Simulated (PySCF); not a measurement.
**C5H7NO3Si: density, localisation and related maps**

Input file:

```
{"job": {"kind": "nmr", "xc": "PBE0", "basis": "pcSseg-1"}, "charge": 0, "multiplicity": 1}
C      2.734146    -0.317659     0.313375
C      1.290590     0.070521     0.293112
O      0.799786     0.895674     1.044975
O      0.594338    -0.529172    -0.636746
C     -0.818970    -0.324196    -0.567580
Si    -1.259616     1.392900     0.374361
C     -1.376551    -0.280802    -1.877719
N     -1.828471    -0.229297    -2.927674
C     -1.438369    -1.319469     0.335606
O     -0.828786    -1.952014     1.155675
H      3.200243     0.050353     1.222189
H      3.229432     0.119769    -0.552365
H      2.824792    -1.398844     0.245121
H     -0.509184     2.454539    -0.282569
H     -1.456504     1.212533     1.801912
H     -2.627778     1.543554    -0.179045
H     -2.536098    -1.376361     0.227462
```

Run with:

```sh
OMP_NUM_THREADS=1 python probes_run.py task.json out
```

Geometry: GFN2-xTB.

Level of theory: PBE0/pcSseg-1, SCF density, gas phase, non-relativistic (PySCF).

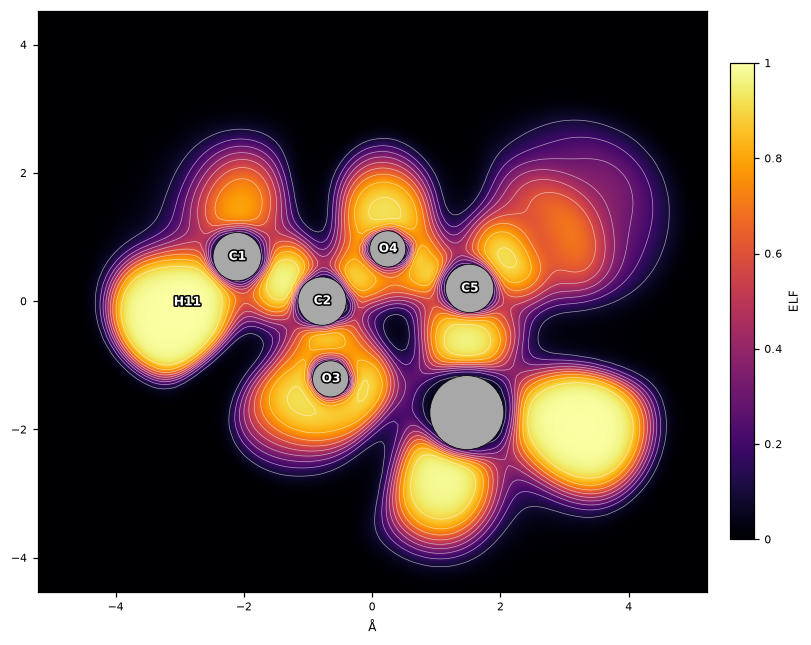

Figure 1. Electron localisation function on the plane of atoms C1, C2 and O3. Grey discs cover the atomic cores.

Question: What do the fields say about this system?

Answer:
- The plane passes through C, O and H nuclei.
- C–O (1.22 Å): the ELF peaks at about 0.85 between the atoms (a short, multiple covalent bond).
- C–H (1.09 Å): the ELF climbs to about 1 towards the hydrogen, as it does in any bond to H: a covalent bond by its length.
- C–O (1.31 Å): the ELF peaks at about 0.90 between the atoms, as expected for a polar covalent bond.
- C–C (1.49 Å): the ELF peaks at about 0.95 between the atoms, as expected for a shared electron pair.
- The ELF also peaks beside O3 and O4, away from the bonds: lone-pair regions.

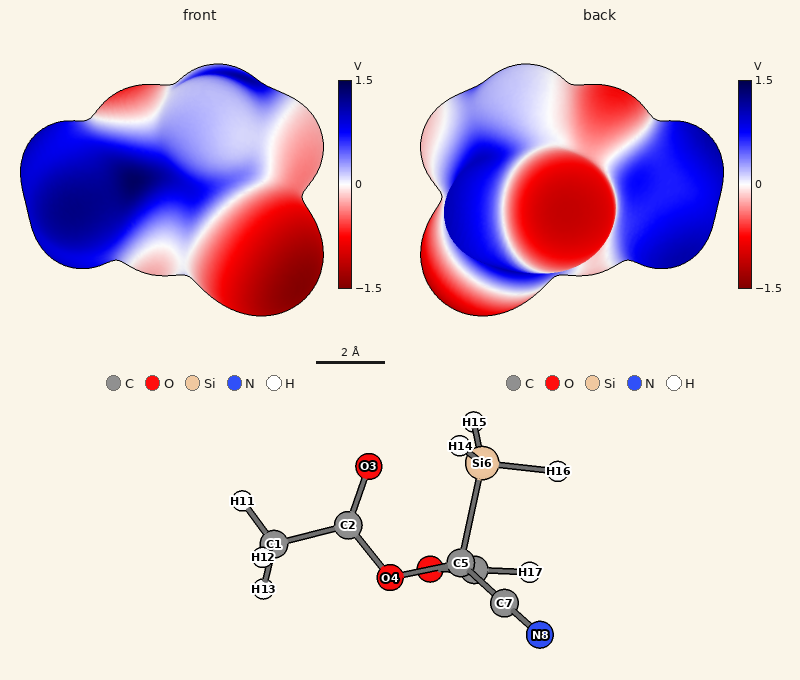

Figure 2. The electrostatic potential painted on the density surface at 0.001 e/bohr³, seen from the front and from behind; the colour scale runs from red (negative) to blue (positive). The bare structure is drawn below in the same view.

Question: Which sites attract a positive test charge, and which a negative one?

Answer: A positive charge is drawn to the negative regions and a negative charge to the positive ones. The most negative region (about −1.4 V, or −32 kcal/mol for a unit charge) lies over N8, the most positive (about +1.3 V, or +30 kcal/mol for a unit charge) over C2 and H12. N8 is a likely acceptor of a hydrogen bond.

Question: How polar is the molecule by this calculation?

Answer: Its dipole moment is 3.25 D.

Timing: the PBE0/pcSseg-1 NMR shielding run behind this (17 atoms in its input) needed 79 s on one thread of Arm Neoverse V1, with a peak memory of 1 GiB. The host was shared with other jobs, which can slow a run.
